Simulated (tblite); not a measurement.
Saddle-point search, with input and output: C4H3F3

System: C4H3F3, SMILES C#C[C@@H](F)C(F)F.
Method: GFN2-xTB saddle search (eigenvector following) and harmonic vibrations, gas phase (tblite 0.8.0).

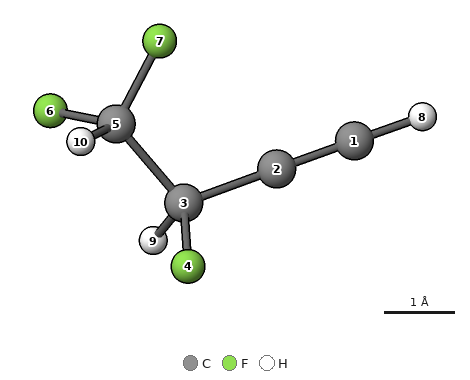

Fig. 1: The structure as given in the input (ball-and-stick view, seen at a tilt; atoms are numbered from 1 in the order of the input). Bond lengths as drawn: C–C 1.20 to 1.55 Å, C–F 1.35 to 1.38 Å and C–H 1.05 to 1.10 Å.

**The input**
```
{"job": {"xc": "GFN2-xTB", "basis": "xTB", "kind": "saddle"}, "charge": 0, "multiplicity": 1}
C      2.226122     0.555060     0.224702
C      1.178453     0.108752    -0.141549
C     -0.088554    -0.492780    -0.511693
F     -0.049598    -1.854131    -0.281201
C     -1.279347     0.085074     0.288392
F     -2.073039     0.821442    -0.522229
F     -0.888539     0.908600     1.281254
H      3.148318     0.957930     0.521497
H     -0.289875    -0.365069    -1.585685
H     -1.883940    -0.724878     0.726513
```

The first line tells a small driver script what to run in tblite; the rest is the geometry in Å.

Command:
```bash
OMP_NUM_THREADS=1 python <driver script> task.json out
```

**What the program printed**
```
step      E/eV     max force
  0    -658.72860   0.0375
  1    -658.72836   0.1542
  2    -658.72940   0.0331
  3    -658.72907   0.0376
  4    -658.72912   0.0198
  5    -658.72912   0.0010
lowest wavenumbers (cm-1): -37.0 126.4 187.6 308.0 315.2 382.2
```

**Trajectory as extended XYZ (Å, eV, eV/Å), 6 frames, from step=0 to step=5**
```
10
Properties=species:S:1:pos:R:3:forces:R:3 step=0 energy=-658.72860
C     2.2261    0.5551    0.2247   -0.0240  -0.0200  -0.0160
C     1.1785    0.1088   -0.1415    0.0300   0.0050   0.0220
C    -0.0886   -0.4928   -0.5117    0.0040  -0.0150   0.0110
F    -0.0496   -1.8541   -0.2812   -0.0180  -0.0140  -0.0110
C    -1.2793    0.0851    0.2884    0.0000   0.0030   0.0010
F    -2.0730    0.8214   -0.5222   -0.0010   0.0020  -0.0010
F    -0.8885    0.9086    1.2813   -0.0030  -0.0060   0.0020
H     3.1483    0.9579    0.5215   -0.0040   0.0230  -0.0120
H    -0.2899   -0.3651   -1.5857    0.0170   0.0130   0.0130
H    -1.8839   -0.7249    0.7265   -0.0010   0.0110  -0.0070
10
Properties=species:S:1:pos:R:3:forces:R:3 step=1 energy=-658.72836
C     2.2330    0.5357    0.2412   -0.0020  -0.0010  -0.0010
C     1.1835    0.0884   -0.1176   -0.0210  -0.0140  -0.0060
C    -0.0886   -0.4844   -0.5173   -0.0040  -0.0120  -0.0110
F    -0.0774   -1.8551   -0.3402   -0.0020   0.0490  -0.0060
C    -1.2780    0.0853    0.2924   -0.0560   0.0480   0.0250
F    -2.1334    0.7421   -0.5301    0.0920  -0.0670   0.1040
F    -0.8884    0.9818    1.2254   -0.0580  -0.0860  -0.0980
H     3.1535    0.9422    0.5385    0.0000   0.0010   0.0000
H    -0.2717   -0.3101   -1.5890    0.0080  -0.0070   0.0340
H    -1.8325   -0.7258    0.7965    0.0420   0.0890  -0.0400
10
Properties=species:S:1:pos:R:3:forces:R:3 step=2 energy=-658.72940
C     2.2289    0.5512    0.2265   -0.0120  -0.0040  -0.0050
C     1.1818    0.0913   -0.1237    0.0170   0.0070   0.0050
C    -0.0877   -0.4960   -0.5082    0.0020  -0.0020  -0.0010
F    -0.0697   -1.8615   -0.3038    0.0010   0.0000   0.0010
C    -1.2788    0.0844    0.2901    0.0130  -0.0100  -0.0050
F    -2.0819    0.8032   -0.5258   -0.0170   0.0180  -0.0220
F    -0.8894    0.9246    1.2686    0.0130   0.0140   0.0230
H     3.1473    0.9687    0.5151   -0.0050  -0.0010  -0.0020
H    -0.2749   -0.3440   -1.5815    0.0000  -0.0020   0.0020
H    -1.8757   -0.7219    0.7426   -0.0120  -0.0190   0.0060
10
Properties=species:S:1:pos:R:3:forces:R:3 step=3 energy=-658.72907
C     2.2313    0.5403    0.2365    0.0210   0.0090   0.0070
C     1.1830    0.0879   -0.1184   -0.0290  -0.0120  -0.0100
C    -0.0882   -0.4883   -0.5142   -0.0020   0.0030   0.0020
F    -0.0762   -1.8566   -0.3304    0.0000  -0.0010   0.0020
C    -1.2780    0.0849    0.2918   -0.0140   0.0130   0.0060
F    -2.1171    0.7597   -0.5283    0.0220  -0.0160   0.0260
F    -0.8889    0.9643    1.2375   -0.0140  -0.0200  -0.0230
H     3.1506    0.9510    0.5307    0.0080   0.0030   0.0030
H    -0.2712   -0.3196   -1.5856   -0.0010   0.0010  -0.0030
H    -1.8452   -0.7236    0.7805    0.0110   0.0210  -0.0100
10
Properties=species:S:1:pos:R:3:forces:R:3 step=4 energy=-658.72912
C     2.2324    0.5368    0.2397   -0.0010  -0.0010   0.0000
C     1.1831    0.0878   -0.1175    0.0000   0.0000   0.0000
C    -0.0885   -0.4855   -0.5163   -0.0010   0.0000   0.0000
F    -0.0775   -1.8546   -0.3377   -0.0010   0.0010   0.0000
C    -1.2780    0.0851    0.2922   -0.0070   0.0060   0.0030
F    -2.1277    0.7456   -0.5278    0.0120  -0.0090   0.0130
F    -0.8901    0.9758    1.2271   -0.0070  -0.0100  -0.0120
H     3.1525    0.9447    0.5361   -0.0010   0.0000   0.0000
H    -0.2710   -0.3125   -1.5872    0.0000   0.0000   0.0010
H    -1.8352   -0.7233    0.7916    0.0060   0.0110  -0.0050
10
Properties=species:S:1:pos:R:3:forces:R:3 step=5 energy=-658.72912
C     2.2316    0.5397    0.2370    0.0000   0.0000   0.0000
C     1.1829    0.0885   -0.1188    0.0000   0.0000   0.0000
C    -0.0884   -0.4876   -0.5147    0.0000   0.0000   0.0000
F    -0.0759   -1.8560   -0.3309    0.0000  -0.0010   0.0000
C    -1.2781    0.0850    0.2918    0.0000   0.0000   0.0000
F    -2.1185    0.7573   -0.5275    0.0000   0.0000  -0.0010
F    -0.8898    0.9655    1.2355    0.0000   0.0000   0.0010
H     3.1514    0.9495    0.5318    0.0000   0.0000   0.0000
H    -0.2718   -0.3189   -1.5860    0.0000   0.0000  -0.0010
H    -1.8434   -0.7231    0.7817    0.0000   0.0000   0.0000
```

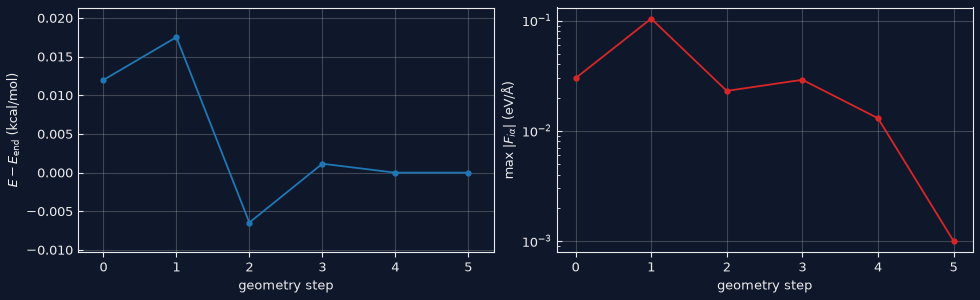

Fig. 2: Progress of the saddle-point search, step by step (steps are counted from 0).

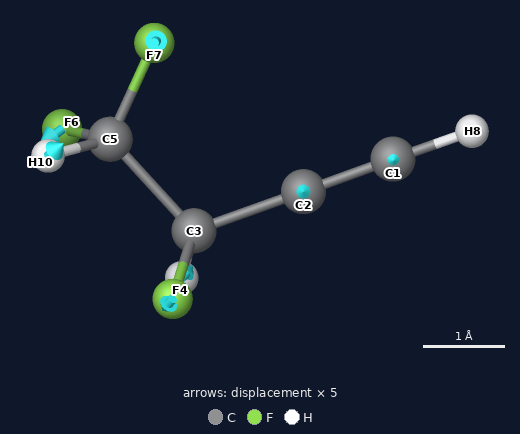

Fig. 3: The starting structure with the displacements as teal arrows, magnified 5 times (ball-and-stick view, seen at a tilt). The two geometries are laid on each other by the best rigid fit. The atom that moves furthest after the best rigid fit is F6 (0.079 Å). Largest moves by element: F 0.079 Å, H 0.069 Å, C 0.031 Å. The energy falls by 0.01 kcal/mol in 5 geometry steps. Largest force component: 0.03 eV/Å at the start, 0.001 eV/Å at the end. (Atoms are counted from 1 in the order of the input.)

**Summary**

| quantity | value |
| --- | --- |
| outcome | converged |
| total energy | −658.7291 eV |
| point group | C1 |
| hardware | 1 CPU thread, shared host |
| wall time | 2.8 s |
| peak memory | 0.18 GiB |

Hardware used: one thread of Intel Xeon at 2.5 GHz. The machine was shared with other jobs.
